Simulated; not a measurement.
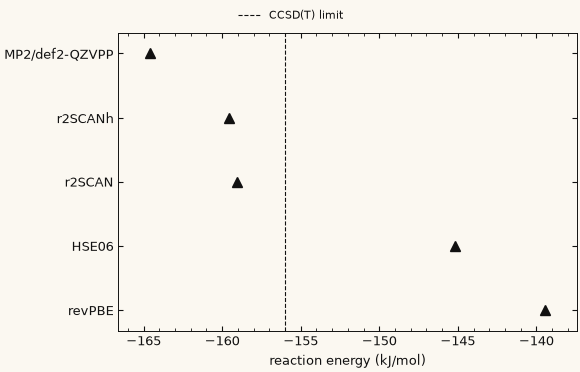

Electronic reaction energy of AlBH₄SeO ([OH][AlH][BH][SeH]) + CH₃FO (OCF) → CH₄AlFO₂ ([OH][AlH][O]CF) + BH₃Se (B[SeH]) (SMILES in brackets) at several levels (functionals in def2-TZVPP unless a basis is named), isolated molecules at PBE0-D4 triple-zeta geometries, minima by their frequencies, no zero-point or thermal terms. The line is frozen-core CCSD(T) at the basis limit (MP2 extrapolated from triple and quadruple zeta, plus CCSD(T) less MP2 in a smaller set). The distance of MP2/def2-QZVPP to the limit includes basis error.

Question: What do zero-point energy and temperature add?

Answer: Zero-point change −5.9 kJ/mol; at 298.15 K and 1 bar the CCSD(T) limit plus thermal terms gives an enthalpy of reaction of −161.7 and a free energy of −161.8 kJ/mol (harmonic PBE0-D4 modes, ideal gas).

Question: Give the values.

Answer:
```tsv
level	kJ/mol	less CCSD(T) limit
MP2/def2-QZVPP	−164.6	−8.6
r2SCANh	−159.6	−3.5
r2SCAN	−159.1	−3.1
HSE06	−145.2	10.8
revPBE	−139.4	16.6
CCSD(T) limit	−156.0	0.0
```

Caveats: no scalar relativity up to krypton; outer-core shells are correlated without core-valence functions, which makes the correlated values less sure; one conformer of each flexible molecule.
